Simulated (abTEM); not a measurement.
# Ti₃AlN seen along [001] in a scanning transmission electron microscope

Ti₃AlN, cubic, space group Pm3̄m (No. 221), a = 4.131 Å. Multislice simulation (abTEM) with 200 keV electrons focused to a probe of 18 mrad half-angle, through 33 Å of crystal along [001], averaged over 2 snapshots of vibrating atoms. The potential is that of free atoms plus the change by bonding from a PBE density from GPAW (a 550 eV cutoff and 6 × 6 × 6 k-points).

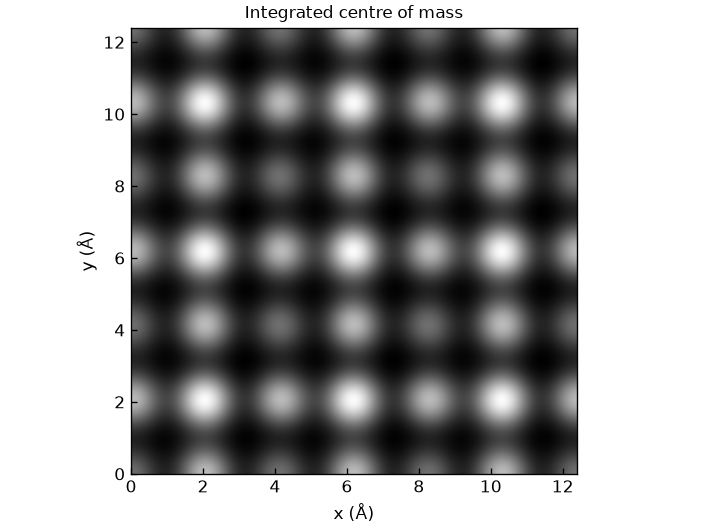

The integrated centre-of-mass signal is built from the deflection of the beam and is bright on the atoms; here the Ti/N column is the brightest and Al the faintest of the columns. In the length of one repeat the Ti/N column holds two atoms and the Ti column one.

Whether Ti₃AlN takes this structure at room conditions isn't tested here.

Run time: 7.1 s on 1 thread of Arm Neoverse V2, shared host (abTEM, STEM image, Ti3AlN).
